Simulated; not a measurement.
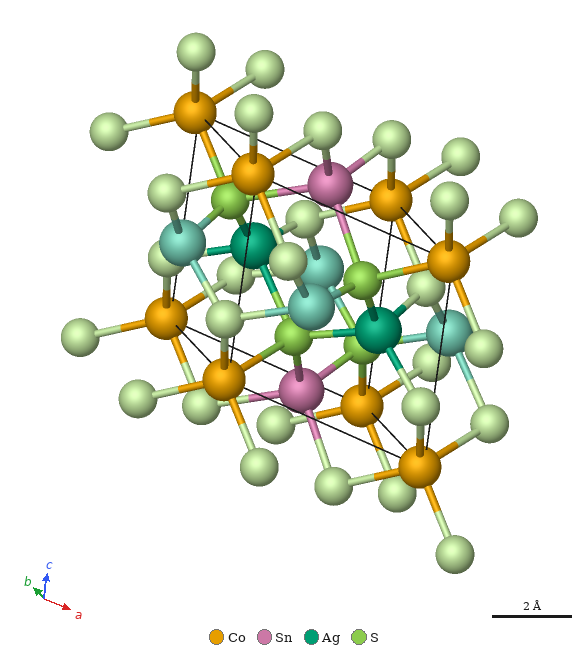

Crystal structure, ball-and-stick style, seen slightly off an axis. The edges of the cell (the run's own, in a reduced setting) are marked. Neighbours across the faces are drawn wherever a bond reaches them, in fainter colours.

```xyz
8
Lattice="5.7959 0.0007 -0.0014 -0.0007 -5.7990 -0.0010 -2.8962 2.8982 -5.5354" Properties=species:S:1:pos:R:3 pbc="T T T"
Co    2.7585   -2.8211   -5.5324
Sn    3.0225   -3.0578   -0.1011
Ag    0.0238   -2.8678   -3.0197
Ag    3.0252   -0.0428   -2.7471
S    -1.5380   -1.6835   -4.0148
S     1.5755   -1.4341   -1.5216
S     1.5032    1.3927   -3.9544
S     4.3875   -4.2368   -1.6353
```

All computed values are from DFT, PAW plane waves, r2SCAN, spin-orbit. Settings: a plane-wave cutoff of 500 eV, k-points about 0.38 Å⁻¹ apart, Fermi-Dirac smearing of 0.1 eV, spinor wavefunctions. The state is ferromagnetic.

What are the atomic charges by Bader's partition?

Answer. Co +0.95 e; Ag +0.42 e; Sn +1.34 e; S -0.82 to -0.73 e.

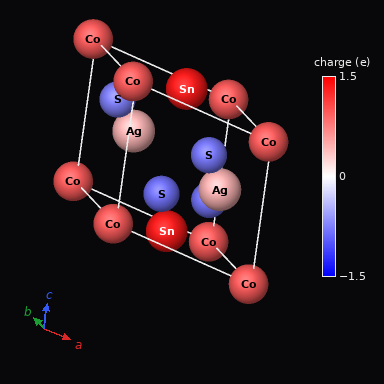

The atoms coloured by those charges.

The model is a generated cell, made by substituting some atoms of a known structure, with the atoms shaken; its atoms and cell weren't optimised. It was run through an electronic-structure code as a DFT input.

Timing: the run behind this (8 atoms in its input) took 6 min (wall time) on 4 threads (processor not recorded). The program was a development build.
